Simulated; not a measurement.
# 1T-PbCl₂ 3 layers: electron bands

1T-PbCl₂ 3 layers, a = 4.346 Å in the plane. These bands were calculated with the PBE functional (a plane-wave cutoff of 420 eV and 18 × 18 × 1 k-points). Zero is the top of the valence band.

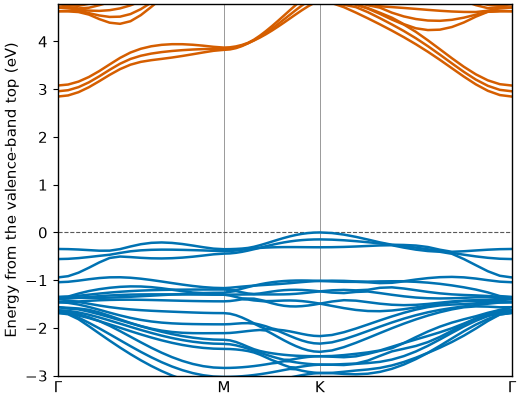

On the lines shown, the highest filled state is at K, the lowest empty one at Γ. That makes an indirect gap of 2.85 eV. Vertical transitions start at 3.19 eV, at Γ. Gaps from PBE tend to fall short of measured ones, often by a third or more. Spin–orbit coupling is left out.

```
point  highest filled (eV)  lowest empty (eV)  difference (eV)
    Γ                −0.35               2.85             3.19
    M                −0.35               3.82             4.18
    K                 0.00               4.85             4.85
```

Some of these levels lie outside the frame of the plot.

Run time: 83 s on 4 threads of Intel Xeon at 2.50GHz (Skylake/Cascade Lake), shared host (SCF, bands and DOS, PBE-D3(BJ), PbCl2, 9 atoms, k-mesh 18×18×1, cutoff 420 eV).
